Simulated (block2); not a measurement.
# DMRG/STO-3G run of HBr (hydrogen bromide)

What is the vertical ionisation energy of HBr (hydrogen bromide) at DMRG/STO-3G? The job is set up through a Python script.

Program for the calculation: block2 0.5.4.

2 further runs of the same task are left out: 1 that didn't finish, 1 set aside as unsound or not needed.

## (1) The structure to begin with

HBr: 2 atoms, total charge 0, spin state singlet. SMILES: `Br`. The shape is that of a PBE0-D4/def2-TZVP optimisation.

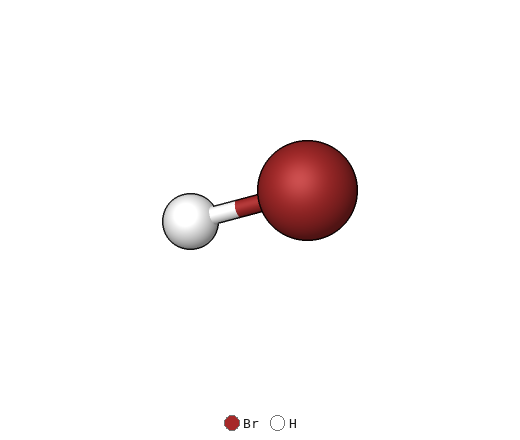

The structure, seen from a chosen angle (bromine red, hydrogen white).

## (2) A single-point energy at DMRG/STO-3G

File block2_dmrg.py:

```python
import numpy as np
from pyscf import cc, dft, gto, lo, mcscf, mp, scf
from pyblock2._pyscf.ao2mo import integrals as itg
from pyblock2.driver.core import DMRGDriver, SymmetryTypes
from scipy.stats import linregress

mol = gto.M(atom="""
Br    -0.603220     0.217960    -0.305050
H      0.603220    -0.217960     0.305050
""", basis="sto-3g", verbose=3, max_memory=2000)
print("basis functions = %d" % (mol.nao))
mf = scf.RHF(mol)
mf.conv_tol = 1e-10
mf.max_cycle = 200
mf.kernel()
if not mf.converged:
    mf = mf.newton().run(mf.mo_coeff, mf.mo_occ)
print(f"E(HF) = {mf.e_tot:.10f}")
ref = mf
pt = mp.MP2(ref, frozen=9).run()
mycc = cc.CCSD(ref, frozen=9)
mycc.max_cycle = 150
mycc.kernel()
print("MP2 total energy = %.10f" % (pt.e_tot))
if mycc.converged:
    print("CCSD total energy = %.10f" % (mycc.e_tot))
    print("CCSD(T) total energy = %.10f" % (mycc.e_tot + mycc.ccsd_t()))
    print(f"T1 diagnostic = {mycc.get_t1_diagnostic():.4f}")
ks = dft.RKS(mol, xc="tpssh").set(conv_tol=1e-9, verbose=3).run()
if ks.converged:
    print(f"E(TPSSh) = {ks.e_tot:.8f}")
ks = dft.RKS(mol, xc="hse06").set(conv_tol=1e-9, verbose=3).run()
if ks.converged:
    print("E(HSE06) = %.8f" % (ks.e_tot))
ks = dft.RKS(mol, xc="revpbe").set(conv_tol=1e-9, verbose=3).run()
if ks.converged:
    print("E(revPBE) = %.8f" % (ks.e_tot))
mo = mf.mo_coeff.copy()
for a, b in ((9, 18), (18, 19)):
    if b - a > 1:
        mo[:, a:b] = lo.Boys(mol, mo[:, a:b]).kernel()
mf.mo_coeff = mo
ncas, n_elec, spin, ecore, h1e, g2e, orb_sym = itg.get_rhf_integrals(mf, ncore=9, ncas=10, pg_symm=False, g2e_symm=8)
drv = DMRGDriver(scratch="./tmp", symm_type=SymmetryTypes.SU2, stack_mem=1500 << 20, n_threads=1)
drv.initialize_system(n_sites=ncas, n_elec=n_elec, spin=spin, orb_sym=orb_sym)
mpo = drv.get_qc_mpo(h1e=h1e, g2e=g2e, ecore=ecore, iprint=0)
occs = np.array([1.7] * 9 + [0.3] * 1)
mps = drv.get_random_mps(tag="GS", bond_dim=50, nroots=1, occs=occs)
bond_dims = [50] * 4 + [75] * 3 + [100] * 3
noises = [0.0001] * 4 + [0.0001] * 3 + [1e-05] * 3 + [0]
thrds = [1e-07] * 10
e = drv.dmrg(mpo, mps, n_sweeps=16, tol=1e-06, bond_dims=bond_dims, noises=noises, thrds=thrds, iprint=2)
ms, dws, es = drv.get_dmrg_results()
print("max discarded weight = %.3e" % (dws[-1]))
print(f"E(final) = {e:.10f}")
dm1 = drv.get_1pdm(mps)
print("natural occupations =", np.round(np.linalg.eigvalsh(dm1)[::-1], 5).tolist())
c_act = mf.mo_coeff[:, 9:19]
dm_ao = c_act @ dm1 @ c_act.T + 2 * mf.mo_coeff[:, :9] @ mf.mo_coeff[:, :9].T
print("dipole moment (debye) =", np.round(scf.hf.dip_moment(mol, dm_ao, verbose=0), 4).tolist())
print(f"largest bipartite entropy = {max(drv.get_bipartite_entanglement(mps)):.4f}")
csf, coef = drv.get_csf_coefficients(mps, cutoff=0.1, iprint=1)
print("c0^2 = %.4f" % (np.max(np.abs(coef)) ** 2))
mps = drv.adjust_mps(mps, dot=2)[0]
back = [90, 75, 60, 45]
drv.dmrg(mpo, mps, n_sweeps=4 * len(back), tol=0, bond_dims=[m for m in back for _ in range(4)], noises=[0] * (4 * len(back)), thrds=[1e-9] * (4 * len(back)), iprint=1)
ms, dws, es = drv.get_dmrg_results()
ms, dws, es = ms[3::4], dws[3::4], np.array(es)[3::4, 0]
fit = linregress(dws, es)
print("bond dimensions =", np.round(ms, 1).tolist())
print("DW(M) =", np.round(dws, 12).tolist())
print("E(M) =", np.round(es, 9).tolist())
print("E(DW -> 0) = %.8f" % (fit.intercept))
print("error estimate = %.3e" % (abs(fit.intercept - es.min()) / 5))
ci = mcscf.CASCI(mf, 10, (9, 9))
ci.fix_spin_(ss=0)
ci.fcisolver.conv_tol = 1e-10
ci.fcisolver.max_cycle = 200
ci.kernel()
print("E(FCI) = %.10f" % (ci.e_tot))
```

Started as:

```sh
python block2_dmrg.py
```

Output:

```text
basis functions = 19
[... 10 lines left out ...]
converged SCF energy = -2546.56270087598
[... 39 lines left out ...]
 <-- Site =    5-   6 .. Mmps =   11 Ndav =   1 E =  -2545.2484471498 Error = 0.00e+00 FLOPS = 1.73e+08 Tdav = 0.00 T = 0.01
[... 32 lines left out ...]
 <-- Site =    8-   9 .. Mmps =    3 Ndav =   1 E =  -2545.2484588371 Error = 0.00e+00 FLOPS = 5.18e+07 Tdav = 0.00 T = 0.00
[... 23 lines left out ...]
 --> Site =    6-   7 .. Mmps =   14 Ndav =   1 E =  -2545.2484588371 Error = 1.32e-24 FLOPS = 1.40e+08 Tdav = 0.00 T = 0.00
[... 32 lines left out ...]
 --> Site =    3-   4 .. Mmps =   11 Ndav =   1 E =  -2545.2484588371 Error = 2.17e-23 FLOPS = 2.16e+08 Tdav = 0.00 T = 0.00
[... 32 lines left out ...]
 --> Site =    0-   1 .. Mmps =    3 Ndav =   1 E =  -2545.2484588371 Error = 0.00e+00 FLOPS = 2.14e+07 Tdav = 0.00 T = 0.00
[... 23 lines left out ...]
 <-- Site =    2-   3 .. Mmps =   13 Ndav =   1 E =  -2545.2484588371 Error = 6.31e-23 FLOPS = 1.67e+08 Tdav = 0.00 T = 0.00
[... 14 lines left out ...]
 --> Site =    3-   4 .. Mmps =    6 Ndav =   1 E =  -2545.2484588371 Error = 3.09e-23 FLOPS = 1.79e+08 Tdav = 0.00 T = 0.00
 --> Site =    4-   5 .. Mmps =    7 Ndav =   1 E =  -2545.2484588371 Error = 1.65e-22 FLOPS = 1.72e+08 Tdav = 0.00 T = 0.01
 --> Site =    5-   6 .. Mmps =    7 Ndav =   1 E =  -2545.2484588371 Error = 4.24e-22 FLOPS = 9.49e+07 Tdav = 0.00 T = 0.01
 --> Site =    6-   7 .. Mmps =    6 Ndav =   1 E =  -2545.2484588371 Error = 1.75e-21 FLOPS = 7.01e+07 Tdav = 0.00 T = 0.00
 --> Site =    7-   8 .. Mmps =    6 Ndav =   1 E =  -2545.2484588371 Error = 2.21e-22 FLOPS = 3.47e+07 Tdav = 0.00 T = 0.00
 --> Site =    8-   9 .. Mmps =    4 Ndav =   1 E =  -2545.2484588371 Error = 2.05e-21 FLOPS = 1.04e+07 Tdav = 0.00 T = 0.00
[... 16 lines left out ...]
Sum of weights of included CSF =    0.994987197966183
[... 29 lines left out ...]
Sweep =    8 | Direction = backward | Bond dimension =   60 | Noise =  0.00e+00 | Dav threshold =  1.00e-09
Time elapsed =      0.282 | E =   -2545.2484588423 | DE = 2.84e-14 | DW = 1.30202e-21

Sweep =    9 | Direction =  forward | Bond dimension =   60 | Noise =  0.00e+00 | Dav threshold =  1.00e-09
Time elapsed =      0.314 | E =   -2545.2484588423 | DE = 0.00e+00 | DW = 8.44615e-21

Sweep =   10 | Direction = backward | Bond dimension =   60 | Noise =  0.00e+00 | Dav threshold =  1.00e-09
Time elapsed =      0.347 | E =   -2545.2484588423 | DE = 0.00e+00 | DW = 6.78557e-21

Sweep =   11 | Direction =  forward | Bond dimension =   60 | Noise =  0.00e+00 | Dav threshold =  1.00e-09
Time elapsed =      0.376 | E =   -2545.2484588423 | DE = 0.00e+00 | DW = 5.06056e-22

Sweep =   12 | Direction = backward | Bond dimension =   45 | Noise =  0.00e+00 | Dav threshold =  1.00e-09
Time elapsed =      0.410 | E =   -2545.2484588423 | DE = -2.84e-14 | DW = 3.65494e-21

Sweep =   13 | Direction =  forward | Bond dimension =   45 | Noise =  0.00e+00 | Dav threshold =  1.00e-09
Time elapsed =      0.440 | E =   -2545.2484588423 | DE = 2.84e-14 | DW = 3.48022e-21

Sweep =   14 | Direction = backward | Bond dimension =   45 | Noise =  0.00e+00 | Dav threshold =  1.00e-09
Time elapsed =      0.468 | E =   -2545.2484588423 | DE = -2.84e-14 | DW = 4.93025e-22

Sweep =   15 | Direction =  forward | Bond dimension =   45 | Noise =  0.00e+00 | Dav threshold =  1.00e-09
Time elapsed =      0.506 | E =   -2545.2484588423 | DE = 2.84e-14 | DW = 5.24704e-21

bond dimensions = [90, 75, 60, 45]
DW(M) = [0.0, 0.0, 0.0, 0.0]
E(M) = [-2545.248458842, -2545.248458842, -2545.248458842, -2545.248458842]
E(DW -> 0) = -2545.24845884
error estimate = 0.000e+00
CASCI E = -2545.24845884240  E(CI) = -156.942707102047  S^2 = 0.0000000
E(FCI) = -2545.2484588424
```

Run time: 4.8 s. Hardware: 1 thread of Intel Xeon Platinum 8488C (Sapphire Rapids), shared host; peak memory 0.28 GiB.

## (3) The doublet cation: the energy at DMRG/STO-3G

File run_dmrg.py:

```python
import numpy as np
from pyscf import cc, dft, gto, mcscf, mp, scf
from pyblock2._pyscf.ao2mo import integrals as itg
from pyblock2.driver.core import DMRGDriver, SymmetryTypes

mol = gto.M(atom="""
Br    -1.13992059     0.41188471    -0.57646095
H      1.13992059    -0.41188471     0.57646095
""", basis="sto-3g", unit="bohr", charge=1, spin=1, verbose=3)
print("nao                      = %d" % (mol.nao))
mf = scf.ROHF(mol)
mf.conv_tol = 1e-10
mf.max_cycle = 200
mf.kernel()
if not mf.converged:
    mf = mf.newton().run(mf.mo_coeff, mf.mo_occ)
print("reference energy         = %.10f" % (mf.e_tot))
ref = scf.UHF(mol).run(mf.make_rdm1(), conv_tol=1e-10)
pt = mp.MP2(ref, frozen=9).run()
mycc = cc.CCSD(ref, frozen=9)
mycc.max_cycle = 150
mycc.kernel()
print("E(MP2)                   = %.10f" % (pt.e_tot))
if mycc.converged:
    print(f"CCSD total energy        = {mycc.e_tot:.10f}")
    print(f"CCSD(T) total energy     = {mycc.e_tot + mycc.ccsd_t():.10f}")
ks = dft.UKS(mol, xc="tpssh").set(conv_tol=1e-9, verbose=3).run(mf.make_rdm1())
if ks.converged:
    print(f"E(TPSSh)                 = {ks.e_tot:.8f}")
ks = dft.UKS(mol, xc="hse06").set(conv_tol=1e-9, verbose=3).run(mf.make_rdm1())
if ks.converged:
    print("E(HSE06)                 = %.8f" % (ks.e_tot))
ks = dft.UKS(mol, xc="revpbe").set(conv_tol=1e-9, verbose=3).run(mf.make_rdm1())
if ks.converged:
    print(f"E(revPBE)                = {ks.e_tot:.8f}")
occ_no, mo = mcscf.addons.make_natural_orbitals(cc.CCSD(mf.to_uhf(), frozen=9).run())
mf.mo_coeff = mo
ncas, n_elec, spin, ecore, h1e, g2e, orb_sym = itg.get_rhf_integrals(mf, ncore=9, ncas=10, pg_symm=False, g2e_symm=8)
dmrg = DMRGDriver(scratch="./tmp", symm_type=SymmetryTypes.SU2, stack_mem=1500 << 20, n_threads=1)
dmrg.initialize_system(n_sites=ncas, n_elec=n_elec, spin=spin, orb_sym=orb_sym)
mpo = dmrg.get_qc_mpo(h1e=h1e, g2e=g2e, ecore=ecore, iprint=0)
occs = np.array([1.9] * 8 + [1.0] * 1 + [0.1] * 1)
psi = dmrg.get_random_mps(tag="GS", bond_dim=25, nroots=1, occs=occs)
bond_dims = [25] * 3 + [50] * 3 + [100] * 2
noises = [0.0001] * 3 + [0.0001] * 3 + [1e-05] * 2 + [0]
thrds = [1e-09] * 8
e = dmrg.dmrg(mpo, psi, n_sweeps=14, tol=1e-06, bond_dims=bond_dims, noises=noises, thrds=thrds, iprint=2)
ms, dws, es = dmrg.get_dmrg_results()
print("discarded weight         = %.3e" % (dws[-1]))
print("E(final)                 = %.10f" % (e))
dm1 = dmrg.get_1pdm(psi)
print("occupation numbers       =", np.round(np.linalg.eigvalsh(dm1)[::-1], 5).tolist())
c_act = mf.mo_coeff[:, 9:19]
dm_ao = c_act @ dm1 @ c_act.T + 2 * mf.mo_coeff[:, :9] @ mf.mo_coeff[:, :9].T
print("dipole moment (debye)    =", np.round(scf.hf.dip_moment(mol, dm_ao, verbose=0), 4).tolist())
print("max block entropy        = %.4f" % (max(dmrg.get_bipartite_entanglement(psi))))
csf, coef = dmrg.get_csf_coefficients(psi, cutoff=0.1, iprint=1)
print("c0^2                     = %.4f" % (np.max(np.abs(coef)) ** 2))
ci = mcscf.CASCI(mf, 10, (9, 8))
ci.fix_spin_(ss=0.75)
ci.fcisolver.conv_tol = 1e-10
ci.fcisolver.max_cycle = 200
ci.kernel()
print(f"FCI energy               = {ci.e_tot:.10f}")
```

Started as:

```sh
python run_dmrg.py
```

Output:

```text
nao                      = 19
[... 9 lines left out ...]
CCSD(T) total energy     = -2544.9237795280
[... 28 lines left out ...]
 --> Site =    8-   9 .. Mmps =   14 Ndav =   8 E =  -2544.9215270116 Error = 6.51e-21 FLOPS = 1.96e+08 Tdav = 0.00 T = 0.00
[... 29 lines left out ...]
 --> Site =    2-   3 .. Mmps =   16 Ndav =   3 E =  -2544.9237777582 Error = 0.00e+00 FLOPS = 1.01e+09 Tdav = 0.00 T = 0.01
[... 20 lines left out ...]
 <-- Site =    3-   4 .. Mmps =   50 Ndav =   1 E =  -2544.9237792220 Error = 3.83e-16 FLOPS = 1.28e+09 Tdav = 0.00 T = 0.02
[... 20 lines left out ...]
 --> Site =    8-   9 .. Mmps =   14 Ndav =   1 E =  -2544.9237792220 Error = 6.00e-22 FLOPS = 2.52e+08 Tdav = 0.00 T = 0.00
[... 29 lines left out ...]
 --> Site =    2-   3 .. Mmps =   24 Ndav =   1 E =  -2544.9237792220 Error = 0.00e+00 FLOPS = 1.08e+09 Tdav = 0.00 T = 0.01
[... 20 lines left out ...]
 <-- Site =    3-   4 .. Mmps =   55 Ndav =   1 E =  -2544.9237792220 Error = 6.81e-21 FLOPS = 1.25e+09 Tdav = 0.00 T = 0.02
[... 15 lines left out ...]
 --> Site =    3-   4 .. Mmps =   16 Ndav =   1 E =  -2544.9237792220 Error = 1.47e-22 FLOPS = 1.05e+09 Tdav = 0.00 T = 0.01
 --> Site =    4-   5 .. Mmps =   17 Ndav =   1 E =  -2544.9237792220 Error = 5.25e-22 FLOPS = 8.98e+08 Tdav = 0.00 T = 0.02
 --> Site =    5-   6 .. Mmps =   18 Ndav =   1 E =  -2544.9237792220 Error = 2.38e-22 FLOPS = 6.34e+08 Tdav = 0.00 T = 0.01
 --> Site =    6-   7 .. Mmps =   15 Ndav =   1 E =  -2544.9237792220 Error = 2.78e-22 FLOPS = 4.78e+08 Tdav = 0.00 T = 0.01
 --> Site =    7-   8 .. Mmps =    9 Ndav =   1 E =  -2544.9237792220 Error = 1.17e-21 FLOPS = 2.09e+08 Tdav = 0.00 T = 0.00
 --> Site =    8-   9 .. Mmps =    4 Ndav =   1 E =  -2544.9237792220 Error = 5.03e-23 FLOPS = 3.11e+07 Tdav = 0.00 T = 0.00
[... 8 lines left out ...]
discarded weight         = 1.170e-21
E(final)                 = -2544.9237792220
occupation numbers       = [2.0, 2.0, 2.0, 2.0, 2.0, 1.9996, 1.99888, 1.97142, 1.0, 0.03011]
dipole moment (debye)    = [-1.1312, 0.4088, -0.5721]
max block entropy        = 0.0903
mps center changed (temporarily)
DTRIE T =      0.000
Number of CSF =          2 (cutoff =       0.1)
Sum of weights of included CSF =    0.997379220853696

CSF          0 22222222-0  =   -0.991893257299405
CSF          1 22222220-2  =    0.116305575866646
c0^2                     = 0.9839
CASCI E = -2544.92377922220  E(CI) = -156.593568823639  S^2 = 0.7500000
FCI energy               = -2544.9237792222
```

Wall time 5.1 s (1 thread of Intel Xeon Platinum 8488C (Sapphire Rapids), shared host); peak memory 0.26 GiB.

## (4) What came out

At DMRG/STO-3G, 9 core orbitals frozen:

| quantity | value |
| --- | --- |
| run 1, DMRG/STO-3G: total energy | -2545.24846 Eh |
| run 1, DMRG/STO-3G: dipole moment (of the density that the program reports) | 1.14 D |
| run 1, DMRG/STO-3G: T1 diagnostic of the CCSD step | 0.003 |
| doublet cation: total energy | -2544.92378 Eh |
| vertical ionisation energy (to the doublet cation) | 8.835 eV |

**Reading.** Removing an electron at fixed nuclei costs 8.83 eV (852 kJ/mol). In a minimal basis such a difference can be off by several eV, whatever the method.
